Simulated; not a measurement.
## TlIO3: single-point calculation

System: TlIO3 (Pm-3m, 10 atoms in the cell).
Method: DFT, r2SCAN+rVV10, plane waves, PAW, no spin polarisation.

The structure was built on a prototype by a generator; it need not be a known phase. The geometry comes from this level: r2scan-rvv10.

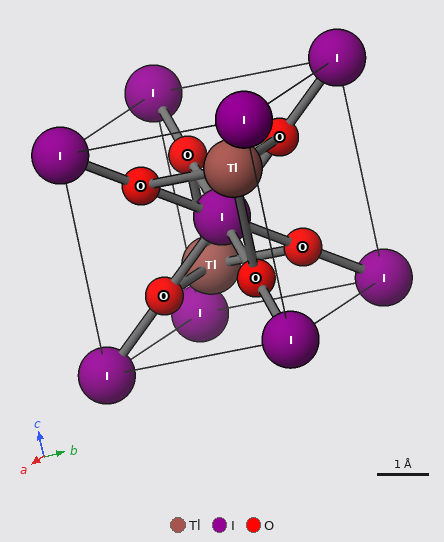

**Figure 1.** The input geometry (ball-and-stick view of the cell of the calculation, seen slightly off an axis).

**Input**
```yaml
crystal:
  lattice:
    - [0.0, 4.1938900467, 4.1938900467]
    - [4.1938900467, 0.0, 4.1938900467]
    - [4.1938900467, 4.1938900467, 0.0]
  atoms:
    - { symbol: Tl, position: [0.25, 0.25, 0.25] }
    - { symbol: Tl, position: [0.75, 0.75, 0.75] }
    - { symbol: I, position: [0.5, 0.5, 0.5] }
    - { symbol: I, position: [0.0, 0.0, 0.0] }
    - { symbol: O, position: [0.2499967273, 0.2499967273, 0.7500032727] }
    - { symbol: O, position: [0.2499967273, 0.7500032727, 0.7500032727] }
    - { symbol: O, position: [0.7500032727, 0.7500032727, 0.2499967273] }
    - { symbol: O, position: [0.2499967273, 0.7500032727, 0.2499967273] }
    - { symbol: O, position: [0.7500032727, 0.2499967273, 0.7500032727] }
    - { symbol: O, position: [0.7500032727, 0.2499967273, 0.2499967273] }
kpoints:
  mp_grid: { grid: [6, 6, 6] }
  band_path:
    path: [[0.0, 0.0, 0.0], [0.5, 0.0, 0.5], [0.5, 0.5, 1.0]]
    npoints: 1
hamiltonian:
  xc: r2scan
  dispersion: rvv10
scf:
  occupations: { method: fermi_dirac, width: 0.03 }
  n_extra_bands: 6
output:
  forces: true
  stress: true
  eigenvalues: true
```

Machine: 4 threads of Arm Neoverse V1, 24 GiB of memory available, shared host.

Launch command:
```bash
dft run input.yaml --threads 4 --pin off --max-ram 4608MiB --backend cpu --events-out ev --progress --plain --runs-dir out
```

**What the program printed**
```
Warning: the atoms were moved onto the symmetric positions of the space group found under crystal.symmetry.tolerance 1.0e-5 (fractional; no operation is sought that the atoms, as they stand in a round, miss by more than twice it, and no atom is moved by as much as it), and the run uses the moved positions. Before a round's move an operation carried an atom to 5.49e-5 Å from where it should land, the largest such distance. Atom 4 (counting from 0) moved farthest, by 2.75e-5 Å; the longest move in fractions of the cell, of whichever atom, is 0.56 of the tolerance, in 1 round. To run the atoms as typed, lower crystal.symmetry.tolerance until the operations that they miss are no longer found, or set crystal.symmetry.detect: false (a key that needs symmetry detection or time reversal refuses this as the deck is read). The positions used, in the order of the run's atom list: position: [0.25, 0.25, 0.25]; position: [0.75, 0.75, 0.75]; position: [0.5, 0.5, 0.5]; position: [0.0, 0.0, 0.0]; position: [0.24999999999999997, 0.24999999999999997, 0.75]; position: [0.24999999999999997, 0.75, 0.75]; position: [0.75, 0.75, 0.24999999999999997]; position: [0.24999999999999997, 0.75, 0.24999999999999997]; position: [0.75, 0.24999999999999997, 0.75]; position: [0.75, 0.24999999999999997, 0.24999999999999997];
scf.n_extra_bands = 6 over 48 filled bands (N_el = 96.0): the run solves 54 bands
Engine: dft, aarch64-unknown-linux-gnu
Pseudopotentials: kind: paw
Pseudopotential: Tl, paw, valence charge 13, recommended cutoff 500 eV (meta_gga), Tl.paw
Pseudopotential: I, paw, valence charge 17, recommended cutoff 500 eV (meta_gga), I.paw
Pseudopotential: O, paw, valence charge 6, recommended cutoff 500 eV (meta_gga), O.paw
Functional definition: r2SCAN+rVV10
  parameter k0 = 0.174
  parameter k1 = 0.065
  parameter a1 = 4.9479
  exchange = r2scan_x(k0 = k0, k1 = k1, a1 = a1)
  correlation = r2scan_c + rvv10(11.95, 0.0093)
Crystal: 10 atoms, lattice volume = 147.530 Å³
Basis set: ecut = 500 eV, 3719 PW (Γ), exchange–correlation on 200×200×200 points (64 copies of the dense FFT grid, shifted against one another)
Bands: 54, of which v1, the nominal top of the filled ones, is band 48 counted from 1 (47 counted from 0)
Symmetry: 96 space group operations
Space group: Pm-3m (ITA 221), of the structure as read, at distance tolerance 5.3e-5 Å
k-points: 16 of 216
Non-local potential: Tl, projectors of the file, l = 0: 2, l = 1: 2, l = 2: 2, l = 3: 1
Non-local potential: I, projectors of the file, l = 0: 2, l = 1: 2, l = 2: 2, l = 3: 2
Non-local potential: O, projectors of the file, l = 0: 2, l = 1: 2, l = 2: 1
PAW form: soft (Blöchl's): semilocal exchange-correlation on the pseudo side does not see the compensation charge
rVV10 density: all electrons in the spheres
PAW frozen core: Tl, regenerated for the run's functional (the file was generated under x = pbe(κ = 0.804, μ = 0.2195149727645171), c = pbe(β = 0.06672455060314922))
PAW frozen core: I, regenerated for the run's functional (the file was generated under x = pbe(κ = 0.804, μ = 0.2195149727645171), c = pbe(β = 0.06672455060314922))
PAW frozen core: O, regenerated for the run's functional (the file was generated under x = pbe(κ = 0.804, μ = 0.2195149727645171), c = pbe(β = 0.06672455060314922))
PAW one-centre angular grid: Tl, 590 points (default); XC on 160 Gauss nodes
PAW one-centre angular grid: I, 590 points (default); XC on 160 Gauss nodes
PAW one-centre angular grid: O, 302 points (default); XC on 160 Gauss nodes
Initial density: superposition of atomic densities (neutral atoms: chi_scale 0, normalization atom), corrected by the library's trained network
Initial wavefunctions: pseudopotential atomic-orbital guess
Functional: x = r2scan, c = r2scan + rvv10(b = 11.95, C = 0.0093); τ floored in thin density (d = 2e-4 eV/Å³)
SCF iter   1: F=—  HF=-41359.796426 eV  |F-HF|=—  |Δ(HF+E_count)|=         —  Δρ=7.37e-3  dr2=9.85e-2  dr2_τ=2.68e-1  ethr=1.77e-3  ⟨swp⟩=6.7  Hψ=4032  notcnv=0
preconditioner: auto → Kerker (q_TF=auto, 2.540 Å⁻¹)  [metal: Δε(μ)=0.059 eV  Ē_g=12.400 eV  σ=0.030 eV  W_gap=0.39  n_scr=50 (ndim 8)  ℏωp=26.7 eV  f_vac=0.002  D(μ)=1.21/eV (n_scr^D=0)]
SCF iter   2: F=—  HF=-41359.906889 eV  |F-HF|=—  |Δ(HF+E_count)|=   1.10e-1  Δρ=4.41e-3  dr2=3.41e-2  dr2_τ=1.30e-3  ethr=1.03e-4  ⟨swp⟩=2.9  Hψ=1692  notcnv=0  defer=19
SCF iter   3: F=—  HF=-41359.897624 eV  |F-HF|=—  |Δ(HF+E_count)|=   9.26e-3  Δρ=1.26e-3  dr2=2.36e-3  dr2_τ=2.13e-4  ethr=3.56e-5  ⟨swp⟩=2.9  Hψ=1469  notcnv=0  defer=19
SCF iter   4: F=—  HF=-41359.897495 eV  |F-HF|=—  |Δ(HF+E_count)|=   1.29e-4  Δρ=6.38e-4  dr2=8.54e-4  dr2_τ=7.99e-5  ethr=2.45e-6  ⟨swp⟩=2.0  Hψ=1488  notcnv=0  defer=19
SCF iter   5: F=—  HF=-41359.897292 eV  |F-HF|=—  |Δ(HF+E_count)|=   2.03e-4  Δρ=2.41e-4  dr2=1.97e-4  dr2_τ=4.81e-6  ethr=8.90e-7  ⟨swp⟩=2.1  Hψ=1359  notcnv=0  defer=19
SCF iter   6: F=—  HF=-41359.897227 eV  |F-HF|=—  |Δ(HF+E_count)|=   6.56e-5  Δρ=7.75e-5  dr2=2.17e-5  dr2_τ=1.88e-7  ethr=2.06e-7  ⟨swp⟩=2.0  Hψ=1174  notcnv=0  defer=19
SCF iter   7: F=—  HF=-41359.897304 eV  |F-HF|=—  |Δ(HF+E_count)|=   7.71e-5  Δρ=1.73e-5  dr2=5.22e-7  dr2_τ=2.45e-8  ethr=2.26e-8  ⟨swp⟩=2.1  Hψ=1293  notcnv=0  defer=19
SCF iter   8: F=-41359.897304 eV  HF=-41359.897304 eV  |F-HF|=2.40e-10  |Δ(HF+E_count)|=   2.81e-9  Δρ=3.81e-6  dr2=1.71e-8  dr2_τ=9.77e-10  ethr=1.04e-10  ⟨swp⟩=10.5  Hψ=4204  notcnv=0
SCF 1 converged in 8 iterations: F = -41359.897304 eV  dr2 = 1.71e-8
  greatest PAW one-centre occupation: 0.999 electrons in one spin orbital (limit 2), on the I atom at site 3 (counted from 0), in its partial waves of l = 2
```

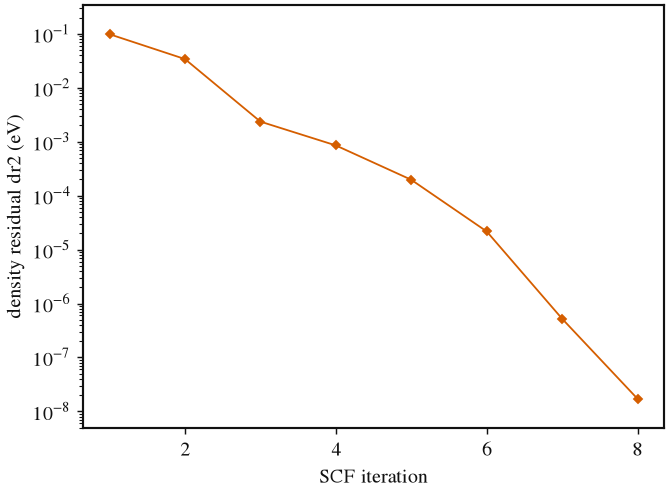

**Figure 2.** Convergence of the self-consistent field: density residual dr2 against the SCF iteration. The residual falls at every step.

```
NSCF: frozen V_eff on 3 k-points
SCF converged after 8 iterations
Free energy (F): -41359.897304 eV
Harris-Foulkes:  -41359.897304 eV  (|F-HF|=2.40e-10)
Internal energy: -41359.894287 eV  (E = F + TS)
E sigma→0 (E₀):  -41359.895796 eV
Entropy (-TS):   -0.003017 eV (-0.302 meV/atom)
Fermi energy:    10.089558 eV
--- Per-component energies (eV) ---
  E_band       = -685.177259
  E_kinetic    = 2099.982052
  E_local      = -6795.388143  (includes V_loc(G=0)·N_el)
  E_nonlocal   = 730.696048
  E_hartree    = 3014.210351
  E_xc         = -1112.928329
  E_vxc        = -1234.504992  (∫ρ·V_xc dr)
  E_paw        = -30997.988864  (= ΣΔE_a)
  E_vpaw       = -1596.967895  (= ΣTr[D̂ρ^β])
  E_aug_tail   = 0.004434  (compensation charges beyond the density's cutoff)
  E_vtau       = 82.584319  (kinetic-family band-sum trace: ∫τ·v_τ [+ j·A + Jᵃ·Aᵃ] dr)
  E_ewald      = -8300.515817
  E_core_change = 2.033982  (= ΣΔE_core)
  E_smearing   = -0.003017  (= −TS)
  E_closure    = 0.000000  (closes the sum)
  Σ components = -41359.897304   (vs F -41359.897304, Δ=0.00e0)
--- Forces (eV/Å), atoms counted from 1 ---
  atom   1  Tl    -0.00000000     0.00000000     0.00000000
  atom   2  Tl    -0.00000000     0.00000000     0.00000000
  atom   3  I      0.00000000     0.00000000     0.00000000
  atom   4  I      0.00000000    -0.00000000     0.00000000
  atom   5  O     -0.00000000    -0.00000000     0.00000000
  atom   6  O      0.00000000    -0.00000000    -0.00000000
  atom   7  O      0.00000000     0.00000000     0.00000000
  atom   8  O      0.00000000     0.00000000    -0.00000000
  atom   9  O      0.00000000     0.00000000     0.00000000
  atom  10  O      0.00000000    -0.00000000     0.00000000
  max |Σ_I F_I| component: 3.07e-26 eV/Å
--- Stress (GPa, compression-positive) ---
       -0.000265       0.000000       0.000000
        0.000000      -0.000265      -0.000000
        0.000000       0.000000      -0.000265
  P = ⅓ Tr σ = -0.0003 GPa (-0.003 kbar)
--- Band table (eV; the first three rows and the last of 16) ---
  k-point 0: bands = ["-39.5318", "-39.5318", "-39.5287", "-39.5287", "-39.5277", "-39.5277", "-39.5277", "-39.5270", "-39.5270", "-39.5270", "-11.9829", "-9.6745", "-9.6745", "-9.6745", "-8.8121", "-8.8121", "-6.9762", "-0.2225", "-0.0731", "-0.0731", "-0.0295", "-0.0295", "-0.0295", "-0.0074", "-0.0074", "-0.0074", "0.0409", "0.0409", "0.8118", "0.8118", "0.8118", "4.9849", "4.9849", "4.9849", "5.7370", "5.7370", "6.0449", "6.7727", "7.0188", "7.0188", "7.0188", "7.3303", "7.3303", "7.3303", "8.2705", "8.2705", "8.2705", "9.6418", "9.6418", "9.6418", "12.0607", "16.6940", "16.6940", "16.6940"]
  k-point 1: bands = ["-39.5316", "-39.5316", "-39.5289", "-39.5289", "-39.5277", "-39.5277", "-39.5277", "-39.5271", "-39.5271", "-39.5271", "-11.8871", "-9.9849", "-9.6243", "-9.6243", "-8.8794", "-8.8794", "-6.5236", "-1.3786", "-0.0773", "-0.0773", "-0.0458", "-0.0458", "-0.0429", "-0.0237", "-0.0226", "-0.0226", "0.0267", "0.0267", "1.0601", "1.0601", "1.9990", "4.6542", "5.0145", "5.0145", "5.2717", "5.2717", "5.6214", "6.9714", "6.9714", "7.3040", "7.3040", "7.3250", "7.3875", "7.6498", "8.0710", "8.0710", "8.2008", "9.0068", "10.4888", "10.4888", "12.6290", "16.2831", "16.3107", "16.3107"]
  k-point 2: bands = ["-39.5310", "-39.5310", "-39.5295", "-39.5295", "-39.5275", "-39.5275", "-39.5275", "-39.5272", "-39.5272", "-39.5272", "-11.6056", "-10.5829", "-9.4826", "-9.4826", "-9.0548", "-9.0548", "-5.5046", "-2.8489", "-0.0989", "-0.0989", "-0.0640", "-0.0639", "-0.0639", "-0.0565", "-0.0419", "-0.0419", "0.0020", "0.0020", "1.7371", "1.7371", "3.3559", "3.9375", "3.9375", "4.2305", "5.4121", "5.5663", "5.5663", "6.6320", "6.6320", "7.4329", "7.4329", "7.4885", "7.5476", "7.8634", "7.8634", "8.0161", "8.5560", "8.5716", "12.0534", "12.0534", "13.5340", "15.2159", "15.2159", "15.2684"]
  k-point 15: bands = ["-39.5314", "-39.5309", "-39.5296", "-39.5291", "-39.5276", "-39.5275", "-39.5274", "-39.5274", "-39.5273", "-39.5271", "-11.1829", "-10.8056", "-9.7182", "-9.6970", "-9.3357", "-8.9347", "-4.1550", "-3.2738", "-0.2202", "-0.1493", "-0.1384", "-0.1247", "-0.1168", "-0.0913", "-0.0473", "-0.0337", "0.0084", "0.0163", "1.2493", "1.2517", "2.3068", "3.8597", "3.8728", "4.2805", "5.9749", "6.3655", "6.5617", "6.7540", "6.9415", "7.1323", "7.1379", "7.3197", "7.5966", "8.0724", "8.3774", "8.8790", "8.9820", "9.0761", "11.2953", "11.8379", "12.9503", "14.0131", "15.0550", "15.2631"]
```

**Results in brief**

```json
{"quantity": "outcome", "value": "converged"}
{"quantity": "space group (tolerance 0.01 Å)", "value": "Pm-3m (221)"}
{"quantity": "electrons treated", "value": "96"}
{"quantity": "free energy", "value": "−41359.8973 eV"}
{"quantity": "Fermi energy", "value": "10.090 eV"}
{"quantity": "band gap", "value": "none (metallic)"}
{"quantity": "pressure", "value": "0.00 GPa"}
{"quantity": "largest force (length of the vector)", "value": "under 0.001 eV/Å"}
{"quantity": "wall time", "value": "9.9 s (CPU time 36 s)"}
{"quantity": "peak memory", "value": "1.2 GiB"}
```

**Remarks**

The program warns: the structure was made exactly symmetric. Spin–orbit coupling is left out, which matters for Tl.
